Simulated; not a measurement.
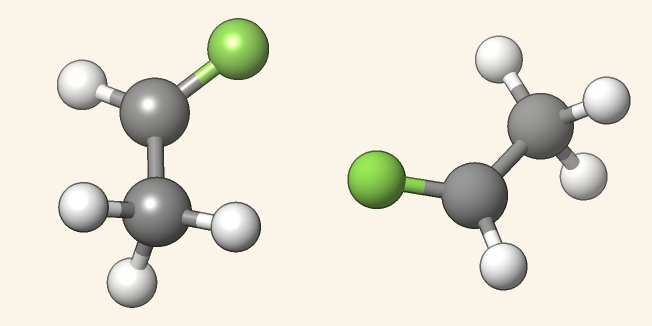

The same structure drawn twice, from different directions. Colours: carbon grey, fluorine green, hydrogen white.

The species has charge +1 and is a spin singlet. The geometry was computed by an optimisation with PBE0-D4/def2-TZVP. No frequency run is at hand to confirm it as a minimum.

**Give the formula.**

C₂H₄F⁺, 7 atoms: 2 carbon, 4 hydrogen and 1 fluorine.

**Count the bonded pairs by element.**

4 C–H, 1 C–C, 1 C–F. Sticks follow a distance rule.

Cost: the PBE0-D4/def2-TZVP relaxation behind this (7 atoms in its input) needed 46 s of wall time on 2 threads of Intel Xeon Platinum 8488C. The host was shared with other jobs. The program was a development build.
